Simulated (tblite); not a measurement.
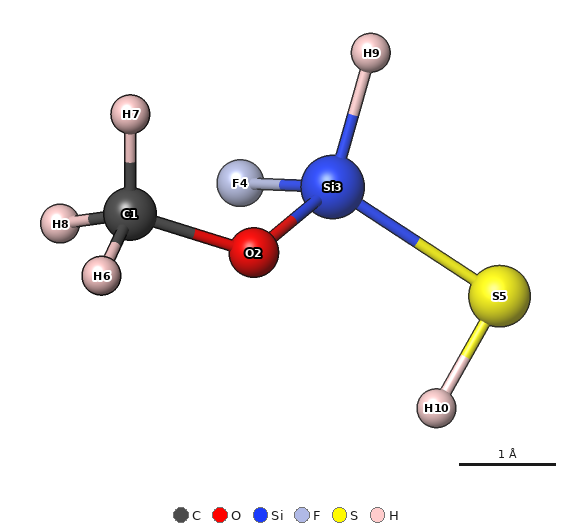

The structure as given in the input (ball-and-stick view, seen at a tilt; atoms are numbered from 1 in the order of the input). Bond lengths as drawn: C–H 1.09 Å, C–O 1.42 Å, F–Si 1.60 Å, H–S 1.34 Å, H–Si 1.48 Å, O–Si 1.62 Å and S–Si 2.11 Å.

# CH5FOSSi: geometry relaxation (part 1 of 4)

CH5FOSSi, SMILES CO[SiH](F)S, computed with GFN1-xTB, R-SCC (tblite 0.8.0).

The geometry comes from this level: PBE0-D4/def2-TZVP.

### Output
```
step      energy/Eh       max grad     grad norm
   0    -20.398057812    2.493e-02    4.177e-02
   1    -20.399485970    1.504e-02    2.786e-02
   2    -20.400878495    9.621e-03    1.880e-02
   3    -20.401238488    7.941e-03    1.726e-02
   4    -20.401811128    5.655e-03    1.287e-02
   5    -20.402282936    5.659e-03    1.252e-02
   6    -20.402485069    5.831e-03    1.299e-02
   7    -20.402829453    5.714e-03    1.297e-02
   8    -20.403350026    6.527e-03    1.375e-02
   9    -20.403808746    8.287e-03    1.591e-02
  10    -20.404229450    7.946e-03    1.711e-02
  11    -20.404865558    7.899e-03    1.805e-02
  12    -20.405575276    1.004e-02    1.883e-02
  13    -20.406244215    1.178e-02    1.883e-02
  14    -20.406928815    1.083e-02    1.875e-02
  15    -20.407637422    7.704e-03    1.830e-02
  16    -20.408321276    7.043e-03    1.539e-02
  17    -20.408679401    4.414e-03    1.142e-02
  18    -20.408873727    3.318e-03    9.965e-03
  19    -20.409087019    4.499e-03    1.079e-02
  20    -20.409353792    5.569e-03    1.238e-02
  21    -20.409668793    5.139e-03    1.248e-02
  22    -20.409928556    4.658e-03    1.089e-02
  23    -20.410109032    5.073e-03    9.139e-03
  24    -20.410254419    4.682e-03    1.122e-02
  25    -20.410429230    4.128e-03    1.021e-02
  26    -20.410657048    2.745e-03    7.936e-03
  27    -20.410772954    2.379e-03    6.472e-03
  28    -20.410847778    2.340e-03    6.239e-03
  29    -20.410934382    3.129e-03    6.677e-03
  30    -20.411045800    3.557e-03    7.191e-03
  31    -20.411163020    2.979e-03    7.176e-03
  32    -20.411264559    3.128e-03    6.908e-03
  33    -20.411358613    3.295e-03    7.130e-03
  34    -20.411471155    3.906e-03    8.204e-03
  35    -20.411617657    3.451e-03    8.512e-03
  36    -20.411754825    3.468e-03    9.194e-03
  37    -20.411865217    2.685e-03    5.699e-03
  38    -20.411933353    2.025e-03    4.220e-03
  39    -20.411969671    1.822e-03    3.264e-03
  40    -20.411989551    1.398e-03    2.805e-03
  41    -20.412008427    1.055e-03    2.600e-03
  42    -20.412021784    1.025e-03    2.509e-03
  43    -20.412038814    1.208e-03    2.955e-03
  44    -20.412060044    1.443e-03    2.979e-03
  45    -20.412084131    1.603e-03    3.198e-03
  46    -20.412103011    1.033e-03    2.698e-03
  47    -20.412115297    7.694e-04    2.110e-03
  48    -20.412122969    6.499e-04    1.677e-03
  49    -20.412128411    7.268e-04    1.561e-03
  50    -20.412133190    7.835e-04    1.619e-03
  51    -20.412138970    7.763e-04    1.668e-03
  52    -20.412145408    7.177e-04    1.661e-03
  53    -20.412151492    6.825e-04    1.707e-03
  54    -20.412157552    8.026e-04    1.932e-03
  55    -20.412166670    8.857e-04    2.438e-03
  56    -20.412182095    1.456e-03    3.176e-03
  57    -20.412208801    2.216e-03    4.134e-03
  58    -20.412252964    3.056e-03    5.488e-03
  59    -20.412312605    3.783e-03    7.497e-03
  60    -20.412368571    3.068e-03    6.864e-03
  61    -20.412428670    4.194e-03    8.434e-03
  62    -20.412494783    2.030e-03    6.061e-03
  63    -20.412553763    2.315e-03    5.912e-03
  64    -20.412655829    2.821e-03    6.243e-03
  65    -20.412803896    4.133e-03    7.918e-03
  66    -20.412923973    2.665e-03    7.601e-03
  67    -20.412985947    5.010e-03    1.049e-02
  68    -20.413095601    5.217e-03    1.024e-02
  69    -20.413283870    4.597e-03    9.138e-03
  70    -20.413548341    8.925e-03    1.426e-02
  71    -20.413892084    5.885e-03    1.180e-02
  72    -20.414054580    9.563e-03    1.658e-02
  73    -20.414328572    8.347e-03    1.407e-02
  74    -20.414679568    3.081e-03    5.907e-03
  75    -20.414758635    5.416e-03    9.281e-03
  76    -20.414859528    3.921e-03    8.727e-03
  77    -20.415024136    3.939e-03    8.748e-03
  78    -20.415292872    4.555e-03    9.785e-03
  79    -20.415695821    3.852e-03    8.008e-03
  80    -20.415793276    3.764e-03    8.903e-03
  81    -20.415947614    2.658e-03    6.572e-03
  82    -20.416083164    2.720e-03    5.334e-03
  83    -20.416131957    2.548e-03    5.575e-03
  84    -20.416192468    2.670e-03    5.787e-03
  85    -20.416280173    2.745e-03    6.265e-03
  86    -20.416406190    2.713e-03    5.499e-03
  87    -20.416559867    3.892e-03    6.054e-03
  88    -20.416712083    3.345e-03    4.840e-03
  89    -20.416833252    2.904e-03    5.481e-03
  90    -20.416914438    1.272e-03    3.159e-03
  91    -20.416967525    2.591e-03    4.297e-03
  92    -20.417006149    1.012e-03    2.352e-03
  93    -20.417023099    1.033e-03    2.019e-03
  94    -20.417034356    1.001e-03    1.879e-03
  95    -20.417046556    8.507e-04    2.090e-03
  96    -20.417066198    1.461e-03    2.655e-03
  97    -20.417094120    1.788e-03    2.860e-03
  98    -20.417112491    1.372e-03    2.953e-03
  99    -20.417119568    5.240e-04    1.327e-03
 100    -20.417124757    8.779e-04    1.763e-03
 101    -20.417128465    9.148e-04    1.823e-03
 102    -20.417134992    8.701e-04    1.958e-03
 103    -20.417146360    1.218e-03    2.173e-03
 104    -20.417164929    1.647e-03    2.516e-03
 105    -20.417189733    1.887e-03    2.861e-03
 106    -20.417205366    1.437e-03    2.175e-03
 107    -20.417214542    3.923e-04    8.944e-04
 108    -20.417216194    2.425e-04    6.208e-04
 109    -20.417217076    2.977e-04    5.687e-04
 110    -20.417217836    2.773e-04    5.533e-04
 111    -20.417218715    2.136e-04    4.742e-04
 112    -20.417219275    1.541e-04    2.843e-04
 113    -20.417219445    5.620e-05    1.081e-04
 114    -20.417219468    2.409e-05    5.205e-05
converged: True - Optimization terminated successfully.
final geometry (angstrom)
C     -0.580788    -1.759007     0.403952
O     -0.326770    -0.394944     0.188438
Si     0.040316     1.136657    -0.097642
F     -0.815834     1.709234    -1.322300
S      2.085122     1.268569    -0.521155
H      0.359698    -2.320526     0.437532
H     -1.107939    -1.897702     1.354710
H     -1.201867    -2.159381    -0.404940
H     -0.443393     1.894408     1.025076
H      2.074656     2.471592    -1.060672
total energy: -12811.99917989 kcal/mol
  MO   occupation   energy/eV
  12     2.0000     -13.3294
  13     2.0000     -13.0777
  14     2.0000     -12.8450
  15     2.0000     -11.5941
  16     2.0000     -11.1655
  17     0.0000      -3.9592
  18     0.0000      -3.6372
  19     0.0000      -3.5243
  20     0.0000      -2.7412
|mu|: 1.3773 D, components 0.1315 -1.1546 0.7393
Charges: C1=+0.1814 O2=-0.3868 Si3=+0.4860 F4=-0.2596 S5=-0.2003 H6=+0.0265 H7=+0.0254 H8=+0.0295 H9=-0.0494 H10=+0.1474
```

### Trajectory as extended XYZ (Å, eV, eV/Å), 78 of the 115 frames kept, from step=0 to step=114
```
10
Properties=species:S:1:pos:R:3:forces:R:3 step=0 energy=-555.05943
C    -0.4791   -1.5454    0.2844    0.1292  -0.6720   0.0696
O     0.4375   -0.4728    0.1708   -0.6177   0.1515   0.1391
Si    0.0110    1.0884    0.0467    0.7892   1.2821   0.4026
F    -1.0649    1.2114   -1.1269   -0.2149   0.0141  -0.0189
S     1.7430    2.2256   -0.3444   -0.1743  -0.5828  -0.3042
H     0.0944   -2.4711    0.3382    0.0314  -0.2314   0.0028
H    -1.0832   -1.4551    1.1931    0.0032   0.0038  -0.0260
H    -1.1449   -1.5899   -0.5820   -0.0141   0.0071  -0.0097
H    -0.6401    1.6233    1.2603    0.1668  -0.3453  -0.5714
H     2.2095    1.3345   -1.2372   -0.0988   0.3728   0.3160
10
Properties=species:S:1:pos:R:3:forces:R:3 step=1 energy=-555.09829
C    -0.4778   -1.5523    0.2851    0.0053  -0.3757   0.0360
O     0.4311   -0.4712    0.1722   -0.6005   0.2747   0.1346
Si    0.0191    1.1016    0.0508    0.4754   0.7732   0.1714
F    -1.0671    1.2115   -1.1271   -0.0745   0.0328   0.1232
S     1.7412    2.2196   -0.3475   -0.0141  -0.2654  -0.1956
H     0.0947   -2.4735    0.3382    0.1099  -0.3211   0.0081
H    -1.0832   -1.4551    1.1928    0.0065  -0.0496  -0.0309
H    -1.1450   -1.5898   -0.5821    0.0083  -0.0351   0.0200
H    -0.6384    1.6198    1.2544    0.1198  -0.2540  -0.4397
H     2.2085    1.3383   -1.2340   -0.0361   0.2204   0.1729
10
Properties=species:S:1:pos:R:3:forces:R:3 step=3 energy=-555.14598
C    -0.4775   -1.5680    0.2867   -0.0333   0.0321   0.0081
O     0.4027   -0.4581    0.1788   -0.4084   0.2072   0.1246
Si    0.0377    1.1327    0.0565   -0.1310  -0.1590  -0.2184
F    -1.0696    1.2138   -1.1202    0.0767   0.1254   0.2213
S     1.7432    2.2118   -0.3554    0.3162   0.3884   0.0312
H     0.1002   -2.4882    0.3386    0.1235  -0.1632  -0.0029
H    -1.0832   -1.4584    1.1916   -0.0326  -0.1878   0.0063
H    -1.1447   -1.5923   -0.5812    0.0061  -0.1431   0.0255
H    -0.6336    1.6090    1.2355   -0.0306   0.0061  -0.0516
H     2.2079    1.3466   -1.2279    0.1134  -0.1062  -0.1441
10
Properties=species:S:1:pos:R:3:forces:R:3 step=4 energy=-555.16156
C    -0.4777   -1.5726    0.2875   -0.0197  -0.0071   0.0218
O     0.3846   -0.4497    0.1837   -0.2333   0.0238   0.1079
Si    0.0407    1.1393    0.0536   -0.0514  -0.1009  -0.1808
F    -1.0689    1.2173   -1.1133   -0.0077   0.1707   0.0787
S     1.7510    2.2180   -0.3572    0.2541   0.2908   0.0152
H     0.1045   -2.4962    0.3386    0.0733   0.0240  -0.0140
H    -1.0839   -1.4636    1.1914   -0.0540  -0.2342   0.0253
H    -1.1445   -1.5962   -0.5804   -0.0033  -0.1751   0.0169
H    -0.6328    1.6058    1.2284   -0.0638   0.0833   0.0493
H     2.2103    1.3469   -1.2293    0.1058  -0.0753  -0.1204
10
Properties=species:S:1:pos:R:3:forces:R:3 step=6 energy=-555.17990
C    -0.4792   -1.5829    0.2899   -0.0574  -0.0640   0.0394
O     0.3465   -0.4363    0.1961    0.0883  -0.1676   0.0474
Si    0.0480    1.1518    0.0446    0.0992   0.0602   0.0042
F    -1.0700    1.2307   -1.1013   -0.1260   0.2407  -0.1726
S     1.7716    2.2348   -0.3614    0.0591  -0.0422  -0.0618
H     0.1143   -2.5071    0.3379    0.0318   0.2545  -0.0232
H    -1.0876   -1.4823    1.1923   -0.0906  -0.2998   0.0578
H    -1.1445   -1.6101   -0.5785   -0.0215  -0.2153   0.0029
H    -0.6334    1.6035    1.2175   -0.0514   0.1822   0.1222
H     2.2177    1.3467   -1.2342    0.0686   0.0513  -0.0164
10
Properties=species:S:1:pos:R:3:forces:R:3 step=7 energy=-555.18927
C    -0.4814   -1.5880    0.2917   -0.0717  -0.0537   0.0369
O     0.3320   -0.4338    0.2024    0.1428  -0.1057   0.0077
Si    0.0526    1.1574    0.0404    0.0579   0.0758   0.0819
F    -1.0729    1.2415   -1.0995   -0.0767   0.2432  -0.1762
S     1.7821    2.2419   -0.3643   -0.0371  -0.1731  -0.0785
H     0.1193   -2.5067    0.3372    0.0524   0.2372  -0.0176
H    -1.0911   -1.4967    1.1938   -0.0984  -0.2938   0.0649
H    -1.1449   -1.6207   -0.5775   -0.0320  -0.2059  -0.0037
H    -0.6349    1.6065    1.2157    0.0018   0.1855   0.0714
H     2.2224    1.3474   -1.2369    0.0610   0.0905   0.0132
10
Properties=species:S:1:pos:R:3:forces:R:3 step=9 energy=-555.21592
C    -0.4926   -1.6060    0.2995   -0.0288   0.0335   0.0133
O     0.2868   -0.4270    0.2240    0.0573   0.1414  -0.1097
Si    0.0669    1.1770    0.0292   -0.2062   0.0164   0.2233
F    -1.0832    1.2915   -1.0993    0.2066   0.1917  -0.0351
S     1.8160    2.2584   -0.3772   -0.3307  -0.4261  -0.0314
H     0.1412   -2.4960    0.3341    0.1452   0.0560   0.0130
H    -1.1080   -1.5614    1.2023   -0.0596  -0.1804   0.0289
H    -1.1479   -1.6677   -0.5743   -0.0428  -0.1052  -0.0002
H    -0.6385    1.6267    1.2117    0.1863   0.1672  -0.1157
H     2.2428    1.3535   -1.2470    0.0727   0.1056   0.0137
10
Properties=species:S:1:pos:R:3:forces:R:3 step=10 energy=-555.22737
C    -0.4981   -1.6125    0.3032    0.0188   0.0438  -0.0028
O     0.2707   -0.4240    0.2313   -0.0837   0.1852  -0.1285
Si    0.0691    1.1843    0.0278   -0.2867  -0.0243   0.2041
F    -1.0848    1.3172   -1.1014    0.2994   0.1497   0.0372
S     1.8250    2.2585   -0.3831   -0.3986  -0.4086   0.0370
H     0.1527   -2.4879    0.3328    0.1695  -0.0271   0.0263
H    -1.1167   -1.5936    1.2068   -0.0044  -0.0913  -0.0188
H    -1.1501   -1.6905   -0.5730   -0.0252  -0.0379   0.0225
H    -0.6377    1.6399    1.2101    0.2233   0.1595  -0.1449
H     2.2531    1.3576   -1.2515    0.0876   0.0509  -0.0321
10
Properties=species:S:1:pos:R:3:forces:R:3 step=12 energy=-555.26399
C    -0.5108   -1.6288    0.3131    0.1437  -0.0709  -0.0458
O     0.2235   -0.4116    0.2440   -0.5163   0.0661  -0.0773
Si    0.0604    1.2010    0.0334   -0.2779  -0.1612  -0.0228
F    -1.0746    1.3963   -1.1081    0.2903   0.0350   0.0994
S     1.8272    2.2376   -0.3952   -0.2922  -0.1240   0.2164
H     0.1920   -2.4629    0.3306    0.1363  -0.1268   0.0491
H    -1.1395   -1.6856    1.2171    0.2071   0.1883  -0.1763
H    -1.1566   -1.7547   -0.5674    0.0683   0.1365   0.1043
H    -0.6247    1.6876    1.2026    0.1495   0.1861   0.0071
H     2.2865    1.3699   -1.2671    0.0913  -0.1291  -0.1541
10
Properties=species:S:1:pos:R:3:forces:R:3 step=13 energy=-555.28219
C    -0.5132   -1.6369    0.3163    0.1635  -0.1358  -0.0646
O     0.1957   -0.4042    0.2462   -0.6058  -0.0829  -0.0186
Si    0.0498    1.2059    0.0384   -0.1653  -0.2160  -0.1273
F    -1.0628    1.4310   -1.1098    0.1270   0.0120   0.0107
S     1.8178    2.2208   -0.3964   -0.0721   0.0046   0.2018
H     0.2119   -2.4541    0.3308    0.0889  -0.0993   0.0469
H    -1.1453   -1.7209    1.2182    0.2703   0.2684  -0.1904
H    -1.1585   -1.7788   -0.5632    0.1005   0.1580   0.1043
H    -0.6144    1.7123    1.1983    0.0524   0.2242   0.1627
H     2.3023    1.3739   -1.2758    0.0404  -0.1331  -0.1254
10
Properties=species:S:1:pos:R:3:forces:R:3 step=15 energy=-555.32010
C    -0.5121   -1.6633    0.3206    0.0732  -0.1619  -0.0597
O     0.1036   -0.3893    0.2534   -0.3961  -0.2630   0.0485
Si    0.0262    1.2119    0.0429    0.0631  -0.1711  -0.0725
F    -1.0373    1.5042   -1.1123   -0.2627   0.0184  -0.2745
S     1.8046    2.1887   -0.3940    0.3530   0.0174   0.0377
H     0.2581   -2.4446    0.3330   -0.0024   0.0557   0.0172
H    -1.1460   -1.7839    1.2134    0.2549   0.2374  -0.0460
H    -1.1580   -1.8244   -0.5510    0.0870   0.0333  -0.0336
H    -0.5913    1.7705    1.1936   -0.0400   0.2338   0.3132
H     2.3355    1.3792   -1.2966   -0.1299  -0.0001   0.0697
10
Properties=species:S:1:pos:R:3:forces:R:3 step=16 energy=-555.33871
C    -0.5111   -1.6842    0.3226   -0.0088  -0.0907  -0.0426
O     0.0340   -0.3830    0.2619   -0.1730  -0.1736   0.0234
Si    0.0161    1.2150    0.0418    0.0700  -0.0565   0.0138
F    -1.0289    1.5512   -1.1169   -0.2957  -0.0103  -0.2826
S     1.8098    2.1749   -0.3933    0.3622  -0.0796   0.0108
H     0.2874   -2.4398    0.3344   -0.0459   0.1566  -0.0024
H    -1.1428   -1.8217    1.2103    0.2020   0.1470   0.0705
H    -1.1561   -1.8546   -0.5442    0.0624  -0.0787  -0.1344
H    -0.5793    1.8088    1.1949    0.0156   0.1436   0.2087
H     2.3541    1.3824   -1.3085   -0.1888   0.0422   0.1348
10
Properties=species:S:1:pos:R:3:forces:R:3 step=18 energy=-555.35375
C    -0.5113   -1.7011    0.3220   -0.1111   0.0431  -0.0369
O    -0.0215   -0.3822    0.2683    0.0539   0.1251  -0.0534
Si    0.0100    1.2150    0.0397   -0.0402   0.1348  -0.0005
F    -1.0317    1.5819   -1.1277   -0.0847  -0.0900  -0.0531
S     1.8254    2.1641   -0.3901    0.0866  -0.1387   0.1466
H     0.3066   -2.4320    0.3353    0.0120   0.1333  -0.0216
H    -1.1328   -1.8421    1.2109    0.0821   0.0080   0.1595
H    -1.1522   -1.8784   -0.5443    0.0264  -0.1706  -0.1611
H    -0.5698    1.8394    1.2023    0.1094  -0.0068  -0.0161
H     2.3606    1.3843   -1.3134   -0.1343  -0.0382   0.0364
10
Properties=species:S:1:pos:R:3:forces:R:3 step=19 energy=-555.35955
C    -0.5137   -1.7037    0.3203   -0.0914   0.1031  -0.0242
O    -0.0317   -0.3816    0.2681    0.0610   0.1895  -0.0858
Si    0.0078    1.2162    0.0391   -0.0894   0.1852  -0.0530
F    -1.0366    1.5851   -1.1338    0.0321  -0.1153   0.0720
S     1.8328    2.1582   -0.3853   -0.0461  -0.1129   0.2313
H     0.3098   -2.4257    0.3350    0.0481   0.0837  -0.0266
H    -1.1267   -1.8434    1.2149    0.0325  -0.0261   0.1257
H    -1.1500   -1.8867   -0.5490    0.0157  -0.1587  -0.1050
H    -0.5656    1.8469    1.2064    0.1222  -0.0460  -0.0863
H     2.3570    1.3836   -1.3127   -0.0847  -0.1025  -0.0481
10
Properties=species:S:1:pos:R:3:forces:R:3 step=21 energy=-555.37538
C    -0.5220   -1.7059    0.3143    0.0769   0.1872   0.0204
O    -0.0608   -0.3728    0.2601   -0.0303   0.1546  -0.1320
Si   -0.0071    1.2263    0.0371   -0.0860   0.1358  -0.1331
F    -1.0455    1.5909   -1.1500    0.1525  -0.0963   0.2273
S     1.8455    2.1279   -0.3579   -0.1228  -0.0502   0.2643
H     0.3234   -2.4013    0.3334    0.0637   0.0243  -0.0411
H    -1.1058   -1.8473    1.2302   -0.0735  -0.0685  -0.0617
H    -1.1428   -1.9174   -0.5657    0.0118  -0.0584   0.1321
H    -0.5446    1.8718    1.2151    0.0554  -0.0829  -0.1491
H     2.3428    1.3767   -1.3136   -0.0479  -0.1457  -0.1271
10
Properties=species:S:1:pos:R:3:forces:R:3 step=22 energy=-555.38245
C    -0.5249   -1.7068    0.3120    0.1622   0.1819   0.0394
O    -0.0854   -0.3639    0.2545   -0.0800   0.0406  -0.1268
Si   -0.0179    1.2353    0.0352   -0.0196   0.0180  -0.1093
F    -1.0456    1.5995   -1.1553    0.0982  -0.0465   0.1804
S     1.8492    2.1071   -0.3397   -0.0238  -0.0566   0.1642
H     0.3359   -2.3873    0.3320    0.0140   0.0749  -0.0457
H    -1.0964   -1.8567    1.2369   -0.0831  -0.0586  -0.1623
H    -1.1389   -1.9390   -0.5712    0.0291   0.0056   0.2395
H    -0.5302    1.8886    1.2160   -0.0110  -0.0716  -0.1158
H     2.3374    1.3720   -1.3174   -0.0861  -0.0877  -0.0637
```

Timing: the tblite run behind this (10 atoms in its input) took 1.6 s (wall time) on one thread of Intel Xeon at 2.7 GHz. The host was shared with other jobs.
